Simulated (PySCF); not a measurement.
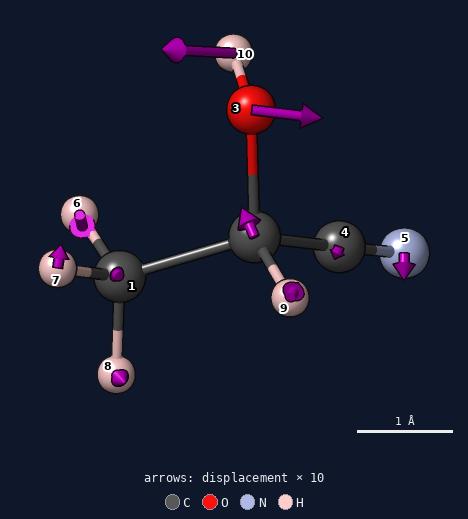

A relaxation of C3H5NO. The starting structure is drawn; purple arrows show the displacements, 10 times their true length. The two geometries are superimposed by the best rigid fit.

A ball-and-stick model, seen at a tilt.

The start comes from MMFF94s.

These are results of PBE0-D3(BJ)/def2-SVP geometry optimisation, gas phase in PySCF 2.14.0, density-fitted response routines, not measurements. 

**What did the optimiser do to the structure, and how much energy did it gain?**

The largest move after the best rigid fit is that of an H atom, 0.11 Å. By element the largest moves are H 0.11 Å, O 0.08 Å, C 0.04 Å, N 0.03 Å. Some distances before and after: C–O 1.433 → 1.398 Å, H–O 0.974 → 0.965 Å, C–H 1.095 → 1.103 Å, C–N 1.161 → 1.157 Å. Among the angles between lasting bonds that change: C–C–O 108.4° → 113.2°, C–C–H 109.6° → 106.5°, H–C–H 106.7° → 108.8°. Over 7 geometry steps the energy falls by 5.87 kJ/mol. The run took 21 s on 1 thread of Arm Neoverse V1, on a shared host.
